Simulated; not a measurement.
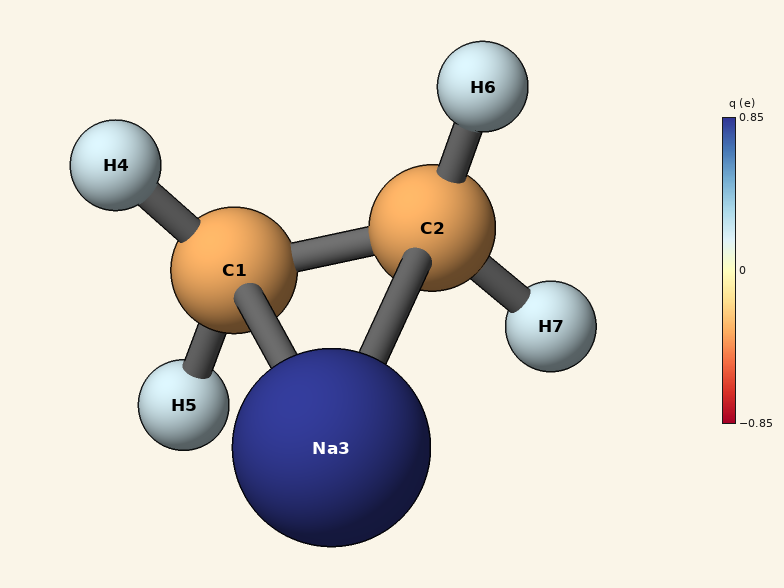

Atoms are coloured by their Mulliken charges. State: charge +1, singlet. The computed structure is the end point of a PBE0-D4/def2-TZVP optimisation. No frequency run is at hand to confirm it as a minimum. Properties computed with RKS PBE0-D4/def2-TZVP.

Give the Mulliken charges atom by atom.

| atom | value (e) |
| --- | --- |
| C1 | −0.32 |
| C2 | −0.32 |
| Na3 | 0.84 |
| H4 | 0.20 |
| H5 | 0.20 |
| H6 | 0.20 |
| H7 | 0.20 |

Mulliken values depend strongly on the basis set and can even reverse the polarity of a bond.

Cost: the PBE0-D4/def2-TZVP run behind this (7 atoms in its input) took 5.5 s (wall time) on 2 threads of AMD EPYC 9R45. The host was shared, so the time is rough. The program was a development build.
